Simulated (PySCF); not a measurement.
## Geometry relaxation of C8H24N2Zn (part 2 of 2)

The same run, continued: C8H24N2Zn (ZnMe2(NMe3)2); PBE0-D3(BJ)/def2-SVP geometry optimisation, gas phase (PySCF 2.14.0). It belongs to a series of runs on one base structure; here: donor: NH3 to NMe3.

## Trajectory as extended XYZ, continued
```
35
Properties=species:S:1:pos:R:3:forces:R:3 step=5 energy=-60051.99339
Zn    0.8807   -0.0048    0.6570    0.0026   0.0062  -0.0016
C     0.2250   -0.0184    2.5533   -0.0057  -0.0032   0.0090
H     0.4080   -0.9874    3.0532    0.0071  -0.0087  -0.0062
H    -0.8561    0.1815    2.6698   -0.0132   0.0007  -0.0009
H     0.7451    0.7322    3.1751    0.0097  -0.0015  -0.0066
C     2.5151    0.0402   -0.5074    0.0002   0.0032   0.0050
H     3.0411    1.0101   -0.4355   -0.0002   0.0015  -0.0041
H     2.3204   -0.1221   -1.5836    0.0046  -0.0061  -0.0043
H     3.2605   -0.7183   -0.2082   -0.0040  -0.0028   0.0038
N    -0.2969    1.8210   -0.2093   -0.0010  -0.0207  -0.0002
C    -1.7272    1.6951   -0.0119   -0.0151   0.0215   0.0100
C     0.2554    2.8650    0.6390   -0.0092   0.0077  -0.0150
C     0.0302    2.0579   -1.6031    0.0149   0.0138  -0.0106
H    -2.2681    2.6341   -0.2524    0.0062  -0.0016   0.0062
H    -1.9355    1.4266    1.0331   -0.0003  -0.0019   0.0073
H    -2.1290    0.9022   -0.6589    0.0012  -0.0077  -0.0063
H     0.0223    2.6498    1.6904   -0.0021  -0.0011   0.0074
H     1.3492    2.8889    0.5297    0.0103   0.0003  -0.0025
H    -0.1483    3.8648    0.3785   -0.0036   0.0043  -0.0023
H     1.1205    2.1010   -1.7249   -0.0004  -0.0048  -0.0026
H    -0.3456    1.2342   -2.2264    0.0018  -0.0018   0.0097
H    -0.4101    3.0052   -1.9774   -0.0016   0.0053   0.0060
N    -0.2692   -1.8372   -0.2139    0.0131   0.0040  -0.0174
C    -1.5085   -2.0767    0.5021   -0.0145   0.0045   0.0038
C    -0.4916   -1.7057   -1.6408   -0.0069  -0.0073   0.0353
C     0.7005   -2.8836    0.0675    0.0116  -0.0033  -0.0002
H    -1.9953   -3.0214    0.1830    0.0009  -0.0007   0.0007
H    -2.2111   -1.2494    0.3298   -0.0025  -0.0062  -0.0070
H    -1.3083   -2.1263    1.5805   -0.0005   0.0027  -0.0010
H    -1.2214   -0.9069   -1.8336   -0.0209   0.0129  -0.0073
H     0.4498   -1.4387   -2.1397    0.0193  -0.0033  -0.0091
H    -0.8839   -2.6402   -2.0921    0.0075  -0.0083  -0.0005
H     1.6431   -2.6649   -0.4529   -0.0044  -0.0026   0.0002
H     0.9062   -2.9156    1.1475   -0.0010   0.0041   0.0005
H     0.3362   -3.8813   -0.2526   -0.0041   0.0008   0.0005
35
Properties=species:S:1:pos:R:3:forces:R:3 step=6 energy=-60051.99405
Zn    0.8758   -0.0036    0.6527    0.0112   0.0134   0.0125
C     0.2253   -0.0238    2.5513    0.0046  -0.0055   0.0101
H     0.4053   -0.9978    3.0429    0.0035  -0.0046  -0.0043
H    -0.8540    0.1811    2.6737   -0.0207   0.0017   0.0016
H     0.7523    0.7187    3.1771    0.0074  -0.0010  -0.0098
C     2.5138    0.0381   -0.5069   -0.0002   0.0090  -0.0030
H     3.0368    1.0103   -0.4425   -0.0028  -0.0006  -0.0039
H     2.3215   -0.1338   -1.5822    0.0088  -0.0048  -0.0051
H     3.2614   -0.7152   -0.2004   -0.0055  -0.0049   0.0048
N    -0.2945    1.8225   -0.2079   -0.0044  -0.0046  -0.0089
C    -1.7249    1.6990   -0.0066   -0.0017   0.0170  -0.0002
C     0.2607    2.8670    0.6379   -0.0081  -0.0040  -0.0037
C     0.0298    2.0603   -1.6028    0.0130  -0.0107   0.0099
H    -2.2640    2.6403   -0.2415    0.0035  -0.0003   0.0045
H    -1.9307    1.4263    1.0379    0.0013  -0.0020   0.0040
H    -2.1295    0.9099   -0.6566   -0.0020  -0.0080  -0.0013
H     0.0304    2.6521    1.6901    0.0017   0.0022   0.0064
H     1.3543    2.8899    0.5250    0.0082   0.0033   0.0007
H    -0.1437    3.8665    0.3779   -0.0016   0.0042  -0.0021
H     1.1200    2.0992   -1.7281   -0.0028  -0.0052   0.0016
H    -0.3511    1.2384   -2.2250    0.0002  -0.0012   0.0007
H    -0.4078    3.0096   -1.9731   -0.0097   0.0176  -0.0063
N    -0.2730   -1.8331   -0.2157   -0.0118   0.0011   0.0051
C    -1.5149   -2.0752    0.4961    0.0110  -0.0028   0.0070
C    -0.4910   -1.7096   -1.6432   -0.0257   0.0099  -0.0118
C     0.6988   -2.8751    0.0742    0.0182  -0.0108   0.0060
H    -1.9907   -3.0278    0.1843   -0.0044   0.0045  -0.0034
H    -2.2233   -1.2560    0.3105   -0.0041  -0.0027  -0.0048
H    -1.3202   -2.1127    1.5761   -0.0006   0.0060  -0.0023
H    -1.2268   -0.9169   -1.8439    0.0037  -0.0073   0.0049
H     0.4504   -1.4384   -2.1403    0.0148  -0.0044  -0.0068
H    -0.8749   -2.6492   -2.0918    0.0085  -0.0042   0.0007
H     1.6408   -2.6596   -0.4484   -0.0053  -0.0013  -0.0018
H     0.9058   -2.8965    1.1543   -0.0052   0.0001  -0.0006
H     0.3357   -3.8762   -0.2366   -0.0030   0.0009  -0.0005
35
Properties=species:S:1:pos:R:3:forces:R:3 step=7 energy=-60051.99448
Zn    0.8739    0.0011    0.6515    0.0104   0.0011   0.0066
C     0.2263   -0.0268    2.5513   -0.0001  -0.0130   0.0015
H     0.4035   -1.0057    3.0344    0.0002   0.0019  -0.0017
H    -0.8519    0.1826    2.6789   -0.0088   0.0016   0.0027
H     0.7604    0.7082    3.1799    0.0032   0.0016  -0.0065
C     2.5141    0.0391   -0.5060   -0.0052   0.0016  -0.0095
H     3.0350    1.0129   -0.4493   -0.0013   0.0000  -0.0019
H     2.3254   -0.1432   -1.5803    0.0061  -0.0015   0.0001
H     3.2620   -0.7104   -0.1910   -0.0040  -0.0023   0.0060
N    -0.2936    1.8248   -0.2061   -0.0034   0.0121  -0.0069
C    -1.7238    1.7042   -0.0003    0.0034   0.0017  -0.0023
C     0.2648    2.8701    0.6373   -0.0032  -0.0044   0.0008
C     0.0280    2.0620   -1.6019    0.0095  -0.0176   0.0161
H    -2.2609    2.6476   -0.2303    0.0003   0.0003   0.0013
H    -1.9260    1.4287    1.0442   -0.0009  -0.0005   0.0004
H    -2.1319    0.9174   -0.6514   -0.0016  -0.0021   0.0035
H     0.0375    2.6566    1.6907    0.0017   0.0014   0.0006
H     1.3581    2.8927    0.5211    0.0015   0.0024   0.0003
H    -0.1406    3.8693    0.3771    0.0011   0.0010  -0.0003
H     1.1180    2.0959   -1.7296   -0.0012  -0.0020   0.0002
H    -0.3577    1.2413   -2.2229   -0.0021   0.0000  -0.0019
H    -0.4067    3.0134   -1.9705   -0.0089   0.0129  -0.0078
N    -0.2766   -1.8331   -0.2200   -0.0075   0.0029   0.0221
C    -1.5206   -2.0741    0.4888    0.0212  -0.0020  -0.0011
C    -0.4897   -1.7171   -1.6486   -0.0076   0.0040  -0.0217
C     0.6957   -2.8725    0.0788    0.0074   0.0021   0.0048
H    -1.9899   -3.0322    0.1840   -0.0076   0.0028  -0.0022
H    -2.2325   -1.2609    0.2908   -0.0038   0.0015  -0.0017
H    -1.3308   -2.0998    1.5700   -0.0007   0.0048  -0.0015
H    -1.2292   -0.9297   -1.8557    0.0024  -0.0010   0.0030
H     0.4526   -1.4439   -2.1437    0.0026  -0.0038   0.0001
H    -0.8663   -2.6611   -2.0944    0.0040  -0.0023   0.0003
H     1.6378   -2.6607   -0.4451   -0.0009  -0.0011  -0.0017
H     0.9019   -2.8852    1.1592   -0.0051  -0.0025  -0.0006
H     0.3328   -3.8759   -0.2246   -0.0009  -0.0016  -0.0013
35
Properties=species:S:1:pos:R:3:forces:R:3 step=8 energy=-60051.99461
Zn    0.8735    0.0007    0.6501    0.0025   0.0088   0.0037
C     0.2264   -0.0316    2.5501   -0.0032  -0.0060  -0.0039
H     0.4017   -1.0129    3.0289   -0.0013   0.0029   0.0022
H    -0.8509    0.1818    2.6811    0.0050  -0.0004   0.0009
H     0.7658    0.6993    3.1790   -0.0009   0.0014  -0.0012
C     2.5145    0.0373   -0.5063   -0.0061   0.0024  -0.0092
H     3.0339    1.0121   -0.4543   -0.0002  -0.0013  -0.0004
H     2.3297   -0.1522   -1.5802    0.0021  -0.0005   0.0024
H     3.2621   -0.7095   -0.1842   -0.0001  -0.0005   0.0046
N    -0.2944    1.8284   -0.2039    0.0017   0.0085  -0.0005
C    -1.7243    1.7092    0.0052    0.0092  -0.0071  -0.0007
C     0.2666    2.8744    0.6370    0.0016  -0.0105   0.0005
C     0.0251    2.0628   -1.6006   -0.0001  -0.0093   0.0119
H    -2.2609    2.6532   -0.2229   -0.0028   0.0017  -0.0012
H    -1.9238    1.4333    1.0502   -0.0015   0.0014  -0.0008
H    -2.1347    0.9224   -0.6446   -0.0002   0.0026   0.0038
H     0.0420    2.6624    1.6913    0.0006   0.0004  -0.0022
H     1.3598    2.8966    0.5182   -0.0032   0.0005  -0.0007
H    -0.1389    3.8735    0.3766    0.0010   0.0005   0.0008
H     1.1150    2.0932   -1.7303    0.0002   0.0010  -0.0008
H    -0.3639    1.2422   -2.2195   -0.0024   0.0010  -0.0017
H    -0.4081    3.0151   -1.9699   -0.0019   0.0021  -0.0049
N    -0.2772   -1.8318   -0.2223   -0.0020  -0.0036   0.0096
C    -1.5230   -2.0700    0.4838    0.0061  -0.0007  -0.0016
C    -0.4863   -1.7214   -1.6522    0.0048  -0.0018  -0.0178
C     0.6937   -2.8710    0.0825   -0.0024   0.0005   0.0001
H    -1.9912   -3.0300    0.1832   -0.0021   0.0021  -0.0008
H    -2.2354   -1.2590    0.2779   -0.0003   0.0030   0.0010
H    -1.3369   -2.0883    1.5657   -0.0012   0.0018  -0.0004
H    -1.2267   -0.9362   -1.8642    0.0026   0.0012   0.0004
H     0.4575   -1.4489   -2.1455   -0.0049  -0.0007   0.0038
H    -0.8590   -2.6681   -2.0955   -0.0006   0.0014   0.0018
H     1.6369   -2.6620   -0.4405    0.0010  -0.0003   0.0009
H     0.8971   -2.8801    1.1634   -0.0022  -0.0021   0.0008
H     0.3301   -3.8749   -0.2183    0.0010  -0.0005  -0.0004
```

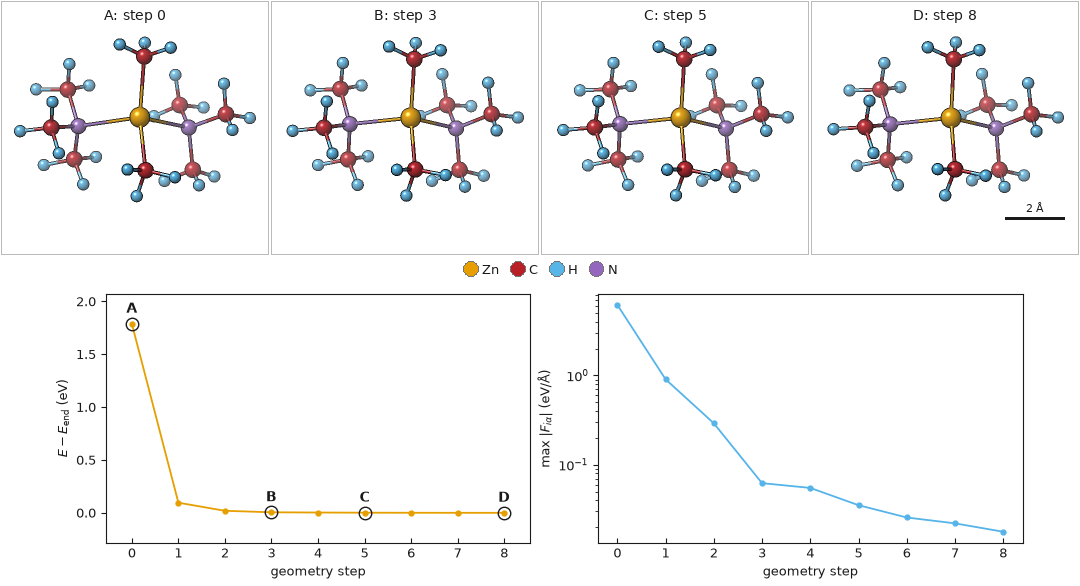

Fig. 1: Frames of the relaxation (ball-and-stick view, seen at a tilt) above the curves, on which the letters mark them (steps are counted from 0).

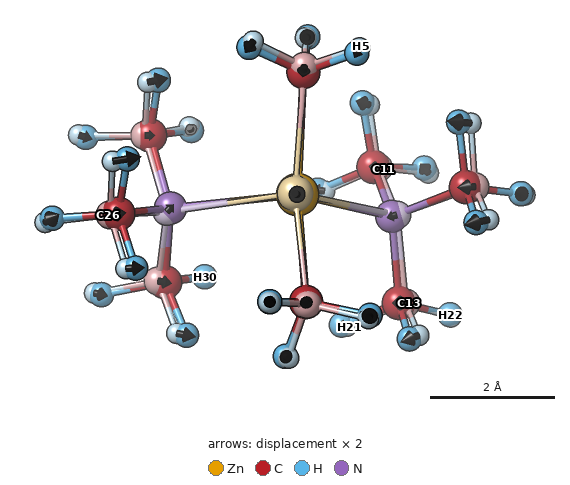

Fig. 2: Start (faint) and end (solid) with the displacements as black arrows, magnified 2 times (ball-and-stick view, seen at a tilt). The two geometries are laid on each other by the best rigid fit. The largest moves after the best rigid fit, 0.24 Å, are those of H18 and H34. By element the largest moves are H 0.24 Å, Zn 0.21 Å, C 0.16 Å, N 0.09 Å. Among the contacts that change: Zn1–N10 2.564 → 2.331 Å, C13–H22 0.980 → 1.109 Å, Zn1–N23 2.449 → 2.333 Å, C25–H30 1.202 → 1.100 Å. Among the angles that change: N10–C13–H20 103.5° → 109.7°, Zn1–N23–C25 118.4° → 112.3°, N10–C13–H22 117.7° → 111.9°. Over 8 geometry steps the energy falls by 1.789 eV. The largest force component goes from 6.2 to 0.018 eV/Å. (Atoms are counted from 1 in the order of the input.)

## Results in brief

- outcome: converged
- total energy: −2206.870116 hartree
- dipole moment: 4.09 D
- point group: C2
- hardware: 2 CPU threads, shared host
- wall time: 8.3 min (CPU time 18 min)
- peak memory: 2.5 GiB

Hardware: 2 threads of Intel Xeon Platinum 8259CL. The machine was shared with other jobs.
